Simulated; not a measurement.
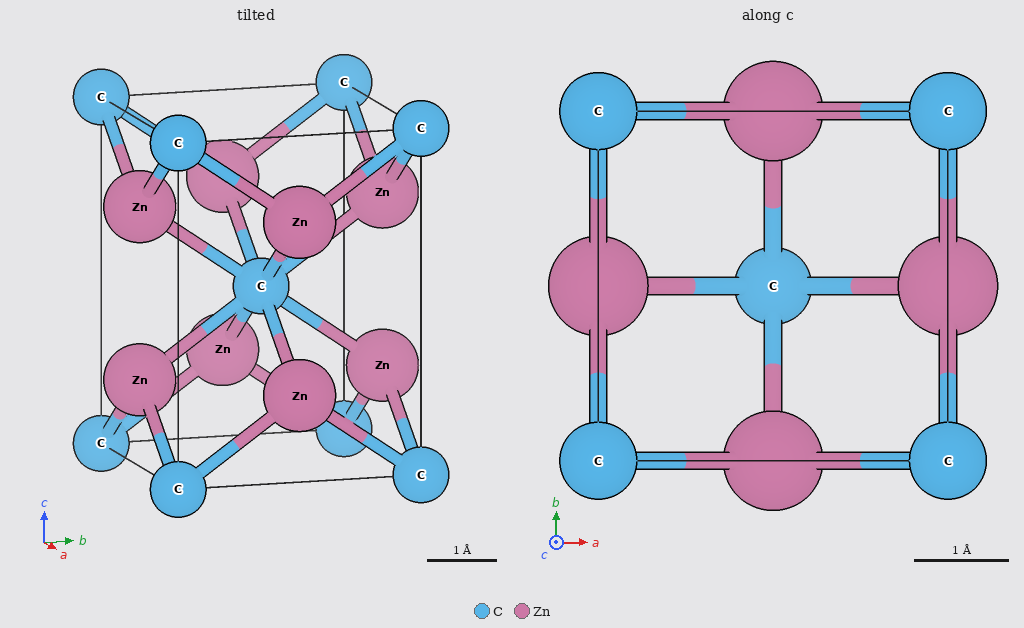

The figure gives a ball-and-stick picture of the atoms, viewed slightly off an axis and along the c axis. One conventional unit cell is outlined, and atoms on its boundary appear in each equivalent place.

Zn2C, space group I4/mmm (No. 139), a = 3.722 Å, b = 3.722 Å, c = 5.156 Å, α = 90.00°, β = 90.00°, γ = 90.00°. Origin of the cell: a structure type filled with these elements by a generator (whether the compound takes this form wasn't checked). The cell was then strained or its atoms displaced on purpose. The program was used for an electronic-structure calculation on it.

This one geometry was computed with an electronic-structure code (DFT, plane waves, PAW) at three levels of theory: HSE06, PBE and r2SCAN. It was relaxed with r2SCAN and then strained.

> Which level gives the highest pressure at this volume, and what does that say about its equilibrium volume?

Highest: PBE (-1.4 GPa), which points to the largest equilibrium volume. Lowest, with the smallest volume: r2SCAN (-5.5 GPa). Levels within 0.5 GPa of each other can't be told apart.

> How does the band gap change with the level of theory?

PBE: a gap of 0.11 eV, direct; r2SCAN: a gap of 0.11 eV, direct; HSE06: a gap of 0.47 eV, direct.

> Collect the results in a table.

| level | cutoff (eV) | k-mesh of the run's cell | gap (eV) | pressure (GPa) |
| --- | --- | --- | --- | --- |
| HSE06 | 420 | 6×6×6 | 0.47 | -4.1 |
| PBE | 420 | 8×8×8 | 0.11 | -1.4 |
| r2SCAN | 500 | 8×8×8 | 0.11 | -5.5 |

Gaps are taken on the k-mesh, the band path or extra points of each run.

Wall times with 3 atoms in the input: PBE single point, 0.78 s; r2SCAN single point, 2.1 s; HSE06 single point, 24 s. They ran on 4 threads (processor not recorded). Each time covers all that its run computed. The program was a development build.
